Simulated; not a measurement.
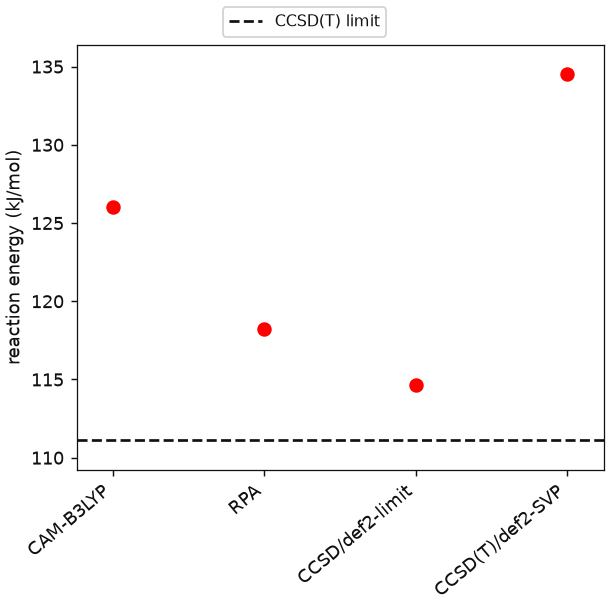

Electronic reaction energy of B₂NH₅O (BB(N)O) + SiH₄ ([SiH4]) → B₂SiNH₇ (BB(N)[SiH3]) + H₂O (O) (SMILES in brackets) at several levels (functionals in def2-TZVPP unless a basis is named), isolated molecules at PBE0-D4 triple-zeta geometries, minima by their frequencies, no zero-point or thermal terms. The line is frozen-core CCSD(T) at the basis limit (MP2 extrapolated from triple and quadruple zeta, plus CCSD(T) less MP2 in a smaller set). RPA holds a correlation term that converges slowly with the basis, so part of the distance to the limit is basis error. The distance of CCSD(T)/def2-SVP to the limit includes basis error. The limit lies 4.8 kJ/mol from CCSD(T)/def2-TZVPP, so the line itself is uncertain by a part of that.

Q: What do zero-point energy and temperature add?

A: Zero-point change 1.1 kJ/mol; at 298.15 K and 1 bar the CCSD(T) limit plus thermal terms gives an enthalpy of reaction of 115.2 and a free energy of 109.3 kJ/mol (harmonic PBE0-D4 modes, ideal gas).

Q: Give the values.

A:
```
           level  kJ/mol  less CCSD(T) limit
       CAM-B3LYP   126.0                14.9
             RPA   118.3                 7.1
 CCSD/def2-limit   114.6                 3.5
CCSD(T)/def2-SVP   134.5                23.4
   CCSD(T) limit   111.1                 0.0
```
